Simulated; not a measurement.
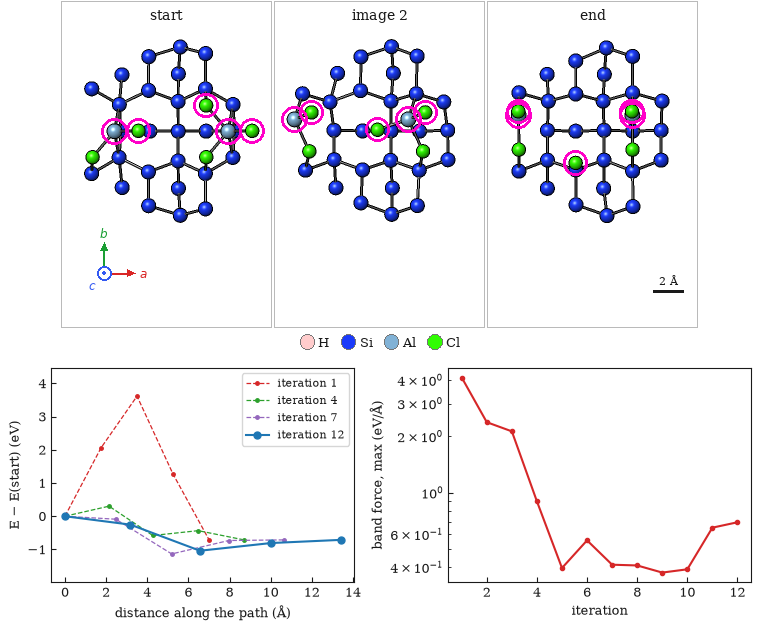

A search for the minimum-energy path of AlCl3 on Si(100)-2x1, underside capped with H (60 atoms in the cell) by the nudged elastic band. Images are numbered from 0 (start) to 4 (end). The plot follows the band through its iterations. The picture is a ball-and-stick view of the atoms within 6.9 Å of the middle of the path, seen along the c axis. The atoms that move most are ringed. Bonds to atoms that aren't drawn are left out.

All numbers below come from an electronic-structure code, DFT PBE, scalar-relativistic, plane waves, PAW. Settings: plane-wave cutoff 420 eV; k-point mesh 1 × 1 × 1; Fermi-Dirac smearing 0.02 eV; 24 atoms held fixed; 3 movable images; climbing image; force threshold 0.05 eV/Å; iteration limit 12.

**Did the band converge, and can the barrier be trusted?**

The result isn't final. The band hadn't converged when the run stopped after 12 iterations. The largest component of the band force went from 4.1 to 0.7 eV/Å. The largest force component is 0.57 eV/Å at the start and 0.55 eV/Å at the end; an end with forces this large is no minimum, and the barrier measured from it can be far off. A single k-point is too coarse for this cell, so the energies are unreliable. The first iteration put the highest image at 3.62 eV. Relative to the start the highest point is image 0 at 0.00 eV and the end lies at −0.71 eV, but the profile dips to −1.04 eV at image 2 on the way, so there may be an intermediate minimum, or an end is no minimum.

Limits of the set-up: the periodic images lie only 7.7 Å apart, so the values are limited by the cell's size.

PAW datasets: the set soft_1.

The PBE path search behind this (60 atoms in its input) lasted 7.9 min of wall time on 4 threads of Arm Neoverse V2, with a peak memory of 4.2 GiB. Command: `dft run input.yaml --threads 4 --pin off --max-ram 10240MiB --backend cpu --events-out ev --progress --plain --runs-dir out`. The host was shared, so the time is rough. The program was a development build.
